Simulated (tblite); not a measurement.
# Run report: C2H3ClF2 (charge +1), frequency calculation

System: C2H3ClF2, charge +1, multiplicity 2, SMILES CC(F)(F)[Cl+].
Method: GFN2-xTB harmonic vibrations, gas phase (tblite 0.8.0).

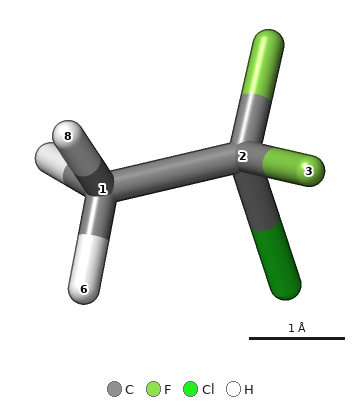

**Figure 1.** The structure as given in the input (stick view, seen at a tilt; atoms are numbered from 1 in the order of the input). Bond lengths as drawn: C–C 1.52 Å, C–Cl 1.87 Å, C–F 1.31 Å and C–H 1.09 to 1.11 Å.

Results in brief:

| quantity | value |
| --- | --- |
| outcome | converged |
| total energy | −523.7539 eV |
| zero-point energy | 28.5320 kcal/mol |
| hardware | 1 CPU thread, shared host |
| peak memory | 0.32 GiB |

The input:
```
{"job": {"kind": "ir", "xc": "GFN2-xTB", "basis": "xTB"}, "charge": 1, "multiplicity": 2}
C     -0.635068    -0.412425    -0.208566
C      0.499306     0.479288     0.274424
F      0.842731     0.315435     1.525666
F      0.357799     1.751937     0.020037
Cl     1.822026    -0.245943    -0.826895
H     -0.406169    -1.483256    -0.188859
H     -0.988054    -0.103760    -1.193665
H     -1.447642    -0.286074     0.536637
```

The first line tells a small driver script what to run in tblite; the rest is the geometry in Å.

Run as:
```bash
OMP_NUM_THREADS=1 python <driver script> task.json out
```

What the program printed:
```
mode    cm-1     km/mol
  1      24.6     11.33
  2     260.1      8.25
  3     274.3      1.95
  4     355.6      2.97
  5     363.9      0.93
  6     484.6     46.41
  7     511.0     27.75
  8     807.8      7.07
  9     940.3      7.45
 10     966.3    102.46
 11    1174.0    256.22
 12    1182.3     44.43
 13    1237.5    289.24
 14    1265.1    172.81
 15    1352.4     41.12
 16    2782.8    254.13
 17    2956.0    105.44
 18    3019.8     47.70
ZPE 119.379  H(298)-E 137.711  G(298)-E 39.132 kJ/mol  S 330.64 J/(mol K)
```

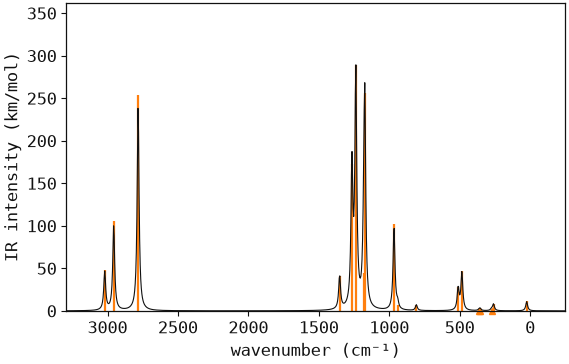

**Figure 2.** Harmonic infrared spectrum, unscaled: sticks (degenerate modes added up, dark ones marked on the axis) with a Lorentzian envelope of 16 cm⁻¹ full width, scaled to the tallest stick. 18 modes from 25 to 3020 cm⁻¹, none imaginary. The strongest line is at 1238 cm⁻¹ (289 km/mol).

Timing: a run of the GFN2-xTB harmonic vibrations calculation behind this (8 atoms in its input) took 0.18 s (wall time) on one thread of Arm Neoverse V1. The machine was shared, so the time is rough.
